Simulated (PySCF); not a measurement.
# AlCl₃GaH₃: core binding energies at several levels of theory, part 2 of 3

PySCF 2.14.0. Atoms count from 0. The steps go on from the part before.

## 5. X-ray photoelectron lines: PBE, X2C

The job: settings as JSON, then the geometry in Å.

```
{"job": {"kind": "xps", "xc": "PBE"}, "charge": 0, "multiplicity": 1}
Cl    -2.955097     0.981185     0.656727
Al    -1.497180    -0.369940    -0.024625
Cl     0.143221    -0.508388     1.555409
Ga     1.735127     0.279262    -0.044909
Cl    -0.129219     0.738115    -1.479054
H     -1.861250    -1.794394    -0.571716
H      2.221572     1.650180     0.487849
H      2.397832    -0.994258    -0.632173
```

Method: delta-SCF UKS PBE, pcX-2 on the ionised atom, pcseg-1 elsewhere, spin-free X2C.

Standard output:

```text
ground state, core basis on atom 0 (Cl), 156 functions
  cycle   1  E = -3568.08615810  |g| = 4.42e-01
  cycle   2  E = -3568.03278890  |g| = 6.27e-01
  cycle   3  E = -3568.14260435  |g| = 7.42e-02
  cycle   4  E = -3568.14410692  |g| = 2.08e-02
  cycle   5  E = -3568.14421188  |g| = 7.96e-03
  cycle   6  E = -3568.14423562  |g| = 1.11e-03
  cycle   7  E = -3568.14423343  |g| = 3.24e-04
  E(ground) = -3568.14881741 Eh
hole in Cl 1s of atom 0
  cycle   1  E = -3463.11635931  |g| = 5.56e+00
  cycle   2  E = -3463.56023424  |g| = 2.31e+00
  cycle   3  E = -3464.15169959  |g| = 7.35e-01
  cycle   4  E = -3464.34960410  |g| = 2.22e-01
  cycle   5  E = -3464.37361127  |g| = 7.06e-02
  cycle   6  E = -3464.37681162  |g| = 1.36e-02
  cycle   7  E = -3464.37691712  |g| = 4.98e-03
  cycle   8  E = -3464.37693322  |g| = 3.97e-04
  E(ion) = -3464.38145468 Eh   <S^2> = 0.7509   hole on atom = 1.000   binding energy = 2823.654 eV
hole in Cl 2p of atom 0
  cycle   1  E = -3560.13584358  |g| = 1.67e+00
  cycle   2  E = -3560.14867784  |g| = 1.30e+00
  cycle   3  E = -3560.58331249  |g| = 1.71e-01
  cycle   4  E = -3560.59486952  |g| = 1.11e-01
  cycle   5  E = -3560.60288843  |g| = 2.82e-02
  cycle   6  E = -3560.60335347  |g| = 4.47e-03
  cycle   7  E = -3560.60336571  |g| = 7.20e-04
  cycle   8  E = -3560.60336771  |g| = 2.89e-04
  E(ion) = -3560.60779979 Eh   <S^2> = 0.7512   hole on atom = 1.001   binding energy = 205.202 eV
  2p3/2 = 204.575 eV   2p1/2 = 206.232 eV
ground state, core basis on atom 1 (Al), 156 functions
  cycle   1  E = -3568.00404464  |g| = 2.29e-01
  cycle   2  E = -3568.00395124  |g| = 4.90e-02
  cycle   3  E = -3568.00371573  |g| = 5.01e-02
  cycle   4  E = -3568.00431632  |g| = 8.86e-03
  cycle   5  E = -3568.00434450  |g| = 7.01e-04
  cycle   6  E = -3568.00434286  |g| = 2.02e-04
  E(ground) = -3568.00913938 Eh
hole in Al 1s of atom 1
  cycle   1  E = -3509.44310896  |g| = 4.05e+00
  cycle   2  E = -3508.33000350  |g| = 2.61e+00
  cycle   3  E = -3509.40078716  |g| = 1.18e+00
  cycle   4  E = -3510.35160641  |g| = 4.57e-01
  cycle   5  E = -3510.45947254  |g| = 1.61e-01
  cycle   6  E = -3510.47454724  |g| = 8.52e-02
  cycle   7  E = -3510.47948279  |g| = 1.25e-02
  cycle   8  E = -3510.47957418  |g| = 5.91e-03
  cycle   9  E = -3510.47959509  |g| = 1.10e-03
  cycle  10  E = -3510.47959871  |g| = 2.53e-04
  E(ion) = -3510.48439889 Eh   <S^2> = 0.7515   hole on atom = 1.000   binding energy = 1565.328 eV
hole in Al 2p of atom 1
  cycle   1  E = -3564.73146252  |g| = 1.10e+00
  cycle   2  E = -3564.24340585  |g| = 1.35e+00
  cycle   3  E = -3564.89673644  |g| = 4.30e-01
  cycle   4  E = -3565.01542746  |g| = 1.00e-01
  cycle   5  E = -3565.02082198  |g| = 3.39e-02
  cycle   6  E = -3565.02163310  |g| = 9.39e-03
  cycle   7  E = -3565.02169173  |g| = 2.53e-03
  cycle   8  E = -3565.02169523  |g| = 6.49e-04
  cycle   9  E = -3565.02169571  |g| = 9.97e-05
  E(ion) = -3565.02648901 Eh   <S^2> = 0.7515   hole on atom = 1.003   binding energy = 81.162 eV
  2p3/2 = 81.110 eV   2p1/2 = 81.550 eV
ground state, core basis on atom 2 (Cl), 156 functions
  cycle   1  E = -3568.14456852  |g| = 4.12e-01
  cycle   2  E = -3568.14451690  |g| = 5.32e-02
  cycle   3  E = -3568.14409971  |g| = 5.73e-02
  cycle   4  E = -3568.14497851  |g| = 9.69e-03
  cycle   5  E = -3568.14500816  |g| = 2.22e-03
  cycle   6  E = -3568.14501091  |g| = 2.55e-04
  E(ground) = -3568.14975037 Eh
hole in Cl 1s of atom 2
  cycle   1  E = -3463.06831976  |g| = 5.56e+00
  cycle   2  E = -3463.15995795  |g| = 2.47e+00
  cycle   3  E = -3463.74088112  |g| = 1.07e+00
  cycle   4  E = -3464.26906406  |g| = 3.44e-01
  cycle   5  E = -3464.32426555  |g| = 1.58e-01
  cycle   6  E = -3464.34070284  |g| = 2.14e-02
  cycle   7  E = -3464.34097261  |g| = 5.50e-03
  cycle   8  E = -3464.34099077  |g| = 7.88e-04
  cycle   9  E = -3464.34098947  |g| = 5.01e-04
  cycle  10  E = -3464.34098966  |g| = 1.05e-04
  E(ion) = -3464.34589429 Eh   <S^2> = 0.7509   hole on atom = 1.000   binding energy = 2824.647 eV
hole in Cl 2p of atom 2
  cycle   1  E = -3560.09256348  |g| = 1.68e+00
  cycle   2  E = -3559.85061733  |g| = 1.48e+00
  cycle   3  E = -3560.49207425  |g| = 3.28e-01
  cycle   4  E = -3560.54692119  |g| = 1.90e-01
  cycle   5  E = -3560.56921167  |g| = 5.34e-02
  cycle   6  E = -3560.57106628  |g| = 6.76e-03
  cycle   7  E = -3560.57109340  |g| = 2.59e-03
  cycle   8  E = -3560.57109627  |g| = 9.74e-04
  cycle   9  E = -3560.57109649  |g| = 1.80e-04
  E(ion) = -3560.57604563 Eh   <S^2> = 0.7510   hole on atom = 1.001   binding energy = 206.091 eV
  2p3/2 = 205.608 eV   2p1/2 = 207.266 eV
```

Wall time 16 s (1 thread of Arm Neoverse V1, shared host); peak memory 0.48 GiB.

Binding energies by hole, beside the orbital energy of the ground state; the difference holds orbital relaxation and, for a density functional, its self-interaction error:

| hole | stands for | environment | ΔSCF (eV; 2p as the shell's mean) | −ε (eV) | ⟨S²⟩ |
| --- | --- | --- | --- | --- | --- |
| Cl1s on Cl0 | Cl0 | chlorine bonded to Al | 2823.65 | 2748.0 | 0.751 |
| Cl2p on Cl0 | Cl0 | chlorine bonded to Al | 205.13 | 189.8 | 0.751 |
| Al1s on Al1 | Al1 | aluminium bonded to 3 Cl, H, in a 4-membered ring | 1565.33 | 1511.0 | 0.751 |
| Al2p on Al1 | Al1 | aluminium bonded to 3 Cl, H, in a 4-membered ring | 81.26 | 70.2 | 0.752 |
| Cl1s on Cl2 | Cl2, Cl4 | chlorine bonded to Al, Ga, in a 4-membered ring | 2824.65 | 2749.4 | 0.751 |
| Cl2p on Cl2 | Cl2, Cl4 | chlorine bonded to Al, Ga, in a 4-membered ring | 206.16 | 191.1 | 0.751 |

Each hole run stands for the others of its class of like atoms.

With the spin-orbit splitting: Cl0 2p3/2 204.58, 2p1/2 206.23 eV; Al1 2p3/2 81.11, 2p1/2 81.55 eV; Cl2 2p3/2 205.61, 2p1/2 207.27 eV. The table gives each 2p level as the mean over the whole 2p shell (two parts 2p3/2, one part 2p1/2), which differs a little from the single hole in the log.

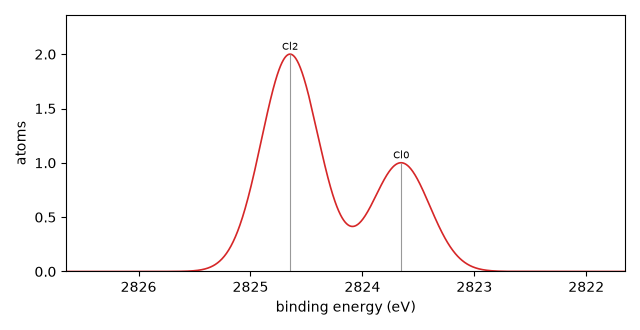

The Cl1s photoelectron lines, weighted by the number of atoms. Lines are broadened to a width of 0.60 eV (Gaussian).

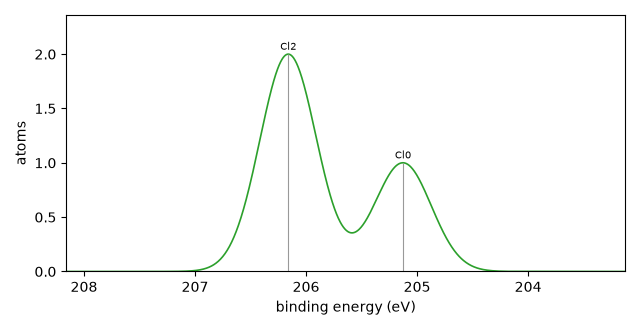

The Cl2p photoelectron lines, weighted by the number of atoms. Lines are broadened to a width of 0.60 eV (Gaussian).

## 6. Core-electron binding energies: HF, X2C

The job, as its differences from that of step 5:

```diff
@@ -1,2 +1,2 @@
-{"job": {"kind": "xps", "xc": "PBE"}, "charge": 0, "multiplicity": 1}
+{"job": {"kind": "xps", "xc": "HF"}, "charge": 0, "multiplicity": 1}
 Cl    -2.955097     0.981185     0.656727
```

Level: delta-SCF UKS HF, pcX-2 on the ionised atom, pcseg-1 elsewhere, spin-free X2C.

Standard output:

```text
ground state, core basis on atom 0 (Cl), 156 functions
  cycle   1  E = -3564.70704079  |g| = 3.96e-01
  cycle   2  E = -3564.76316895  |g| = 1.61e-01
  cycle   3  E = -3564.77033647  |g| = 3.23e-02
  cycle   4  E = -3564.77091414  |g| = 6.28e-03
  cycle   5  E = -3564.77093641  |g| = 1.63e-03
  cycle   6  E = -3564.77093800  |g| = 4.75e-04
  E(ground) = -3564.77093800 Eh
hole in Cl 1s of atom 0
  cycle   1  E = -3459.58094868  |g| = 5.42e+00
  cycle   2  E = -3460.68990786  |g| = 1.14e+00
  cycle   3  E = -3460.79798206  |g| = 9.61e-02
  cycle   4  E = -3460.79941437  |g| = 1.03e-02
  cycle   5  E = -3460.79945762  |g| = 2.62e-03
  cycle   6  E = -3460.79946352  |g| = 9.44e-04
  cycle   7  E = -3460.79946454  |g| = 2.91e-04
  E(ion) = -3460.79946454 Eh   <S^2> = 0.7526   hole on atom = 1.000   binding energy = 2829.208 eV
hole in Cl 2p of atom 0
  cycle   1  E = -3556.76160562  |g| = 1.63e+00
  cycle   2  E = -3557.16967954  |g| = 5.48e-01
  cycle   3  E = -3557.21161379  |g| = 2.70e-02
  cycle   4  E = -3557.21200195  |g| = 7.79e-03
  cycle   5  E = -3557.21206196  |g| = 3.05e-03
  cycle   6  E = -3557.21207424  |g| = 1.01e-03
  cycle   7  E = -3557.21207569  |g| = 3.38e-04
  E(ion) = -3557.21207569 Eh   <S^2> = 0.7569   hole on atom = 1.001   binding energy = 205.687 eV
  2p3/2 = 205.138 eV   2p1/2 = 206.744 eV
ground state, core basis on atom 1 (Al), 156 functions
  cycle   1  E = -3564.63729378  |g| = 6.50e-02
  cycle   2  E = -3564.63755028  |g| = 8.11e-03
  cycle   3  E = -3564.63756521  |g| = 2.67e-03
  cycle   4  E = -3564.63756751  |g| = 6.04e-04
  cycle   5  E = -3564.63756772  |g| = 1.26e-04
  E(ground) = -3564.63756772 Eh
hole in Al 1s of atom 1
  cycle   1  E = -3505.97157211  |g| = 3.96e+00
  cycle   2  E = -3506.84462775  |g| = 9.95e-01
  cycle   3  E = -3506.95902944  |g| = 1.24e-01
  cycle   4  E = -3506.96589517  |g| = 4.07e-02
  cycle   5  E = -3506.96690849  |g| = 5.67e-03
  cycle   6  E = -3506.96695456  |g| = 1.86e-03
  cycle   7  E = -3506.96696284  |g| = 8.73e-04
  cycle   8  E = -3506.96696488  |g| = 4.05e-04
  E(ion) = -3506.96696488 Eh   <S^2> = 0.7540   hole on atom = 1.000   binding energy = 1569.297 eV
hole in Al 2p of atom 1
  cycle   1  E = -3561.37083628  |g| = 1.07e+00
  cycle   2  E = -3561.60183563  |g| = 3.97e-01
  cycle   3  E = -3561.64373016  |g| = 5.71e-02
  cycle   4  E = -3561.64548690  |g| = 1.78e-02
  cycle   5  E = -3561.64576100  |g| = 5.32e-03
  cycle   6  E = -3561.64581927  |g| = 2.29e-03
  cycle   7  E = -3561.64583277  |g| = 1.01e-03
  cycle   8  E = -3561.64583573  |g| = 3.66e-04
  E(ion) = -3561.64583573 Eh   <S^2> = 0.7580   hole on atom = 1.003   binding energy = 81.409 eV
  2p3/2 = 81.309 eV   2p1/2 = 81.712 eV
ground state, core basis on atom 2 (Cl), 156 functions
  cycle   1  E = -3564.77268408  |g| = 1.14e-01
  cycle   2  E = -3564.77290309  |g| = 8.81e-03
  cycle   3  E = -3564.77291358  |g| = 2.25e-03
  cycle   4  E = -3564.77291496  |g| = 6.69e-04
  cycle   5  E = -3564.77291520  |g| = 2.09e-04
  E(ground) = -3564.77291520 Eh
hole in Cl 1s of atom 2
  cycle   1  E = -3459.52900723  |g| = 5.42e+00
  cycle   2  E = -3460.63843820  |g| = 1.15e+00
  cycle   3  E = -3460.75675403  |g| = 1.04e-01
  cycle   4  E = -3460.75873741  |g| = 1.27e-02
  cycle   5  E = -3460.75880401  |g| = 3.19e-03
  cycle   6  E = -3460.75881218  |g| = 1.16e-03
  cycle   7  E = -3460.75881356  |g| = 3.62e-04
  E(ion) = -3460.75881356 Eh   <S^2> = 0.7526   hole on atom = 1.000   binding energy = 2830.368 eV
hole in Cl 2p of atom 2
  cycle   1  E = -3556.71026381  |g| = 1.63e+00
  cycle   2  E = -3557.12163817  |g| = 5.66e-01
  cycle   3  E = -3557.17101606  |g| = 2.78e-02
  cycle   4  E = -3557.17140153  |g| = 8.33e-03
  cycle   5  E = -3557.17145262  |g| = 3.24e-03
  cycle   6  E = -3557.17146269  |g| = 9.95e-04
  cycle   7  E = -3557.17146378  |g| = 2.32e-04
  E(ion) = -3557.17146378 Eh   <S^2> = 0.7555   hole on atom = 1.001   binding energy = 206.846 eV
  2p3/2 = 206.319 eV   2p1/2 = 207.925 eV
```

Wall time 34 s (1 thread of Arm Neoverse V1, shared host); peak memory 0.62 GiB.

Binding energies by hole, beside the orbital energy of the ground state; the difference holds orbital relaxation and, for a density functional, its self-interaction error:

```
       hole  stands for                                        environment  ΔSCF (eV; 2p as the shell's mean)  −ε (eV)   ⟨S²⟩
Cl1s on Cl0         Cl0                              chlorine bonded to Al                            2829.21   2862.4  0.753
Cl2p on Cl0         Cl0                              chlorine bonded to Al                             205.67    217.9  0.757
Al1s on Al1         Al1  aluminium bonded to 3 Cl, H, in a 4-membered ring                            1569.30   1596.4  0.754
Al2p on Al1         Al1  aluminium bonded to 3 Cl, H, in a 4-membered ring                              81.44     88.9  0.758
Cl1s on Cl2    Cl2, Cl4    chlorine bonded to Al, Ga, in a 4-membered ring                            2830.37   2863.8  0.753
Cl2p on Cl2    Cl2, Cl4    chlorine bonded to Al, Ga, in a 4-membered ring                             206.85    219.4  0.755
```

Each hole run stands for the others of its class of like atoms.

With the spin-orbit splitting: Cl0 2p3/2 205.14, 2p1/2 206.74 eV; Al1 2p3/2 81.31, 2p1/2 81.71 eV; Cl2 2p3/2 206.32, 2p1/2 207.93 eV. The table gives each 2p level as the mean over the whole 2p shell (two parts 2p3/2, one part 2p1/2), which differs a little from the single hole in the log.

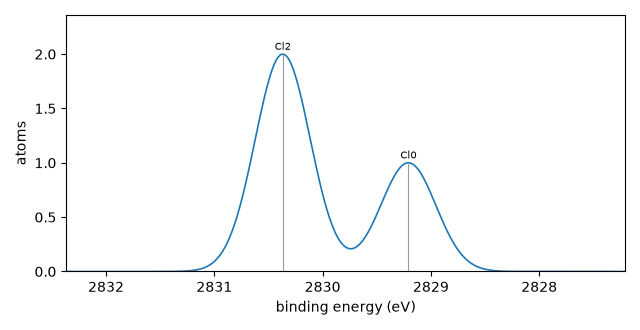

The Cl1s photoelectron lines, weighted by the number of atoms. Lines are broadened to a width of 0.60 eV (Gaussian).

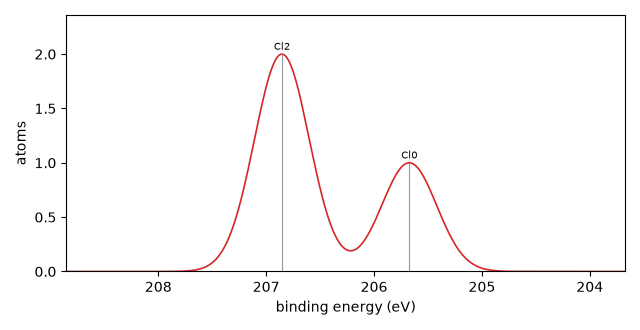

The Cl2p photoelectron lines, weighted by the number of atoms. Lines are broadened to a width of 0.60 eV (Gaussian).

## 7. Core-electron binding energies: SCAN, X2C

The job, as its differences from that of step 6:

```diff
@@ -1,2 +1,2 @@
-{"job": {"kind": "xps", "xc": "HF"}, "charge": 0, "multiplicity": 1}
+{"job": {"kind": "xps", "basis": "pcX-1"}, "charge": 0, "multiplicity": 1}
 Cl    -2.955097     0.981185     0.656727
```

Level: delta-SCF UKS SCAN, pcX-1 on the ionised atom, pcseg-1 elsewhere, spin-free X2C.

Standard output:

```text
ground state, core basis on atom 0 (Cl), 136 functions
  cycle   1  E = -3569.11955820  |g| = 4.06e-01
  cycle   2  E = -3569.09636069  |g| = 5.26e-01
  cycle   3  E = -3569.16494295  |g| = 5.79e-02
  cycle   4  E = -3569.16563614  |g| = 1.61e-02
  cycle   5  E = -3569.16569632  |g| = 6.76e-03
  cycle   6  E = -3569.16571481  |g| = 1.25e-03
  cycle   7  E = -3569.16571217  |g| = 1.78e-04
  E(ground) = -3569.45131946 Eh
hole in Cl 1s of atom 0
  cycle   1  E = -3463.97599156  |g| = 5.47e+00
  cycle   2  E = -3464.69347965  |g| = 2.02e+00
  cycle   3  E = -3465.12569922  |g| = 5.10e-01
  cycle   4  E = -3465.21289343  |g| = 1.25e-01
  cycle   5  E = -3465.22013713  |g| = 3.76e-02
  cycle   6  E = -3465.22070121  |g| = 2.00e-02
  cycle   7  E = -3465.22095049  |g| = 4.27e-03
  cycle   8  E = -3465.22096127  |g| = 9.77e-04
  cycle   9  E = -3465.22095846  |g| = 1.91e-04
  E(ion) = -3465.51574946 Eh   <S^2> = 0.7520   hole on atom = 1.000   binding energy = 2828.231 eV
hole in Cl 2p of atom 0
  cycle   1  E = -3561.11175223  |g| = 1.70e+00
  cycle   2  E = -3561.28655017  |g| = 1.11e+00
  cycle   3  E = -3561.56700937  |g| = 1.11e-01
  cycle   4  E = -3561.57138252  |g| = 6.44e-02
  cycle   5  E = -3561.57409343  |g| = 1.55e-02
  cycle   6  E = -3561.57423201  |g| = 3.72e-03
  cycle   7  E = -3561.57424097  |g| = 1.09e-03
  cycle   8  E = -3561.57424132  |g| = 2.47e-04
  E(ion) = -3561.86955922 Eh   <S^2> = 0.7514   hole on atom = 1.001   binding energy = 206.310 eV
  2p3/2 = 205.724 eV   2p1/2 = 207.366 eV
ground state, core basis on atom 1 (Al), 136 functions
  cycle   1  E = -3569.05933570  |g| = 1.56e-01
  cycle   2  E = -3569.05944254  |g| = 3.89e-02
  cycle   3  E = -3569.05950722  |g| = 1.56e-02
  cycle   4  E = -3569.05952564  |g| = 2.56e-03
  cycle   5  E = -3569.05952724  |g| = 2.18e-04
  E(ground) = -3569.32526521 Eh
hole in Al 1s of atom 1
  cycle   1  E = -3510.40381805  |g| = 3.97e+00
  cycle   2  E = -3510.36725464  |g| = 2.10e+00
  cycle   3  E = -3510.90631006  |g| = 8.54e-01
  cycle   4  E = -3511.35679619  |g| = 3.06e-01
  cycle   5  E = -3511.41483463  |g| = 3.73e-02
  cycle   6  E = -3511.41505578  |g| = 2.61e-02
  cycle   7  E = -3511.41557288  |g| = 5.54e-03
  cycle   8  E = -3511.41559092  |g| = 1.93e-03
  cycle   9  E = -3511.41559253  |g| = 4.60e-04
  E(ion) = -3511.68207965 Eh   <S^2> = 0.7520   hole on atom = 1.000   binding energy = 1568.551 eV
hole in Al 2p of atom 1
  cycle   1  E = -3565.75134441  |g| = 1.08e+00
  cycle   2  E = -3565.53576657  |g| = 1.09e+00
  cycle   3  E = -3565.95684508  |g| = 3.45e-01
  cycle   4  E = -3566.03552021  |g| = 6.90e-02
  cycle   5  E = -3566.03798115  |g| = 2.05e-02
  cycle   6  E = -3566.03823775  |g| = 9.34e-03
  cycle   7  E = -3566.03830205  |g| = 2.19e-03
  cycle   8  E = -3566.03830603  |g| = 5.71e-04
  cycle   9  E = -3566.03830610  |g| = 1.27e-04
  E(ion) = -3566.30954324 Eh   <S^2> = 0.7517   hole on atom = 1.004   binding energy = 82.062 eV
  2p3/2 = 82.080 eV   2p1/2 = 82.552 eV
ground state, core basis on atom 2 (Cl), 136 functions
  cycle   1  E = -3569.16606706  |g| = 3.12e-01
  cycle   2  E = -3569.16608875  |g| = 3.87e-02
  cycle   3  E = -3569.16588462  |g| = 4.72e-02
  cycle   4  E = -3569.16648362  |g| = 4.11e-03
  cycle   5  E = -3569.16648303  |g| = 1.57e-03
  cycle   6  E = -3569.16648626  |g| = 2.04e-04
  E(ground) = -3569.45208021 Eh
hole in Cl 1s of atom 2
  cycle   1  E = -3463.92620874  |g| = 5.47e+00
  cycle   2  E = -3464.51953622  |g| = 2.09e+00
  cycle   3  E = -3464.97488581  |g| = 6.59e-01
  cycle   4  E = -3465.15114693  |g| = 2.24e-01
  cycle   5  E = -3465.17884597  |g| = 8.02e-02
  cycle   6  E = -3465.18265594  |g| = 2.04e-02
  cycle   7  E = -3465.18288542  |g| = 4.07e-03
  cycle   8  E = -3465.18289542  |g| = 1.28e-03
  cycle   9  E = -3465.18289386  |g| = 3.84e-04
  E(ion) = -3465.47769050 Eh   <S^2> = 0.7521   hole on atom = 1.000   binding energy = 2829.287 eV
hole in Cl 2p of atom 2
  cycle   1  E = -3561.06607654  |g| = 1.71e+00
  cycle   2  E = -3561.13957395  |g| = 1.19e+00
  cycle   3  E = -3561.50861356  |g| = 2.10e-01
  cycle   4  E = -3561.52955603  |g| = 1.20e-01
  cycle   5  E = -3561.53907854  |g| = 2.39e-02
  cycle   6  E = -3561.53944886  |g| = 3.82e-03
  cycle   7  E = -3561.53946296  |g| = 1.65e-03
  cycle   8  E = -3561.53946474  |g| = 3.71e-04
  E(ion) = -3561.83542842 Eh   <S^2> = 0.7515   hole on atom = 1.001   binding energy = 207.260 eV
  2p3/2 = 206.740 eV   2p1/2 = 208.382 eV
```

It took 19 s on 1 thread of Arm Neoverse V1, shared host; peak memory 0.38 GiB.

Binding energies by hole, beside the orbital energy of the ground state; the difference holds orbital relaxation and, for a density functional, its self-interaction error:

| hole | stands for | environment | ΔSCF (eV; 2p as the shell's mean) | −ε (eV) | ⟨S²⟩ |
| --- | --- | --- | --- | --- | --- |
| Cl1s on Cl0 | Cl0 | chlorine bonded to Al | 2828.23 | 2763.4 | 0.752 |
| Cl2p on Cl0 | Cl0 | chlorine bonded to Al | 206.27 | 193.2 | 0.751 |
| Al1s on Al1 | Al1 | aluminium bonded to 3 Cl, H, in a 4-membered ring | 1568.55 | 1520.0 | 0.752 |
| Al2p on Al1 | Al1 | aluminium bonded to 3 Cl, H, in a 4-membered ring | 82.24 | 72.5 | 0.752 |
| Cl1s on Cl2 | Cl2, Cl4 | chlorine bonded to Al, Ga, in a 4-membered ring | 2829.29 | 2764.8 | 0.752 |
| Cl2p on Cl2 | Cl2, Cl4 | chlorine bonded to Al, Ga, in a 4-membered ring | 207.29 | 194.6 | 0.752 |

Each hole run stands for the others of its class of like atoms.

With the spin-orbit splitting: Cl0 2p3/2 205.72, 2p1/2 207.37 eV; Al1 2p3/2 82.08, 2p1/2 82.55 eV; Cl2 2p3/2 206.74, 2p1/2 208.38 eV. The table gives each 2p level as the mean over the whole 2p shell (two parts 2p3/2, one part 2p1/2), which differs a little from the single hole in the log.

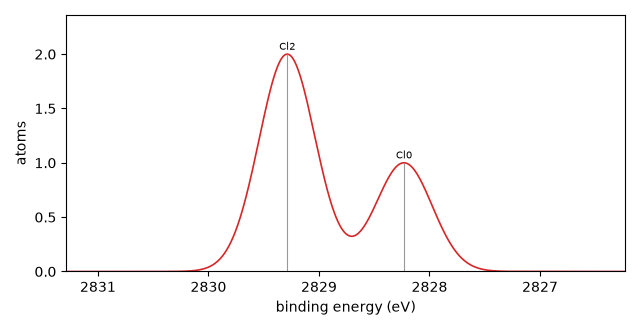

The Cl1s photoelectron lines, weighted by the number of atoms. Lines are broadened to a width of 0.60 eV (Gaussian).

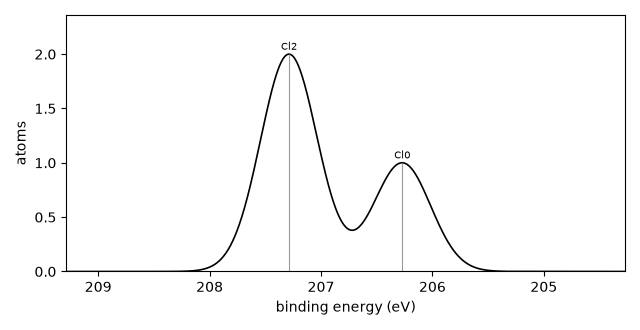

The Cl2p photoelectron lines, weighted by the number of atoms. Lines are broadened to a width of 0.60 eV (Gaussian).

(Continued in part 3 of 3.)
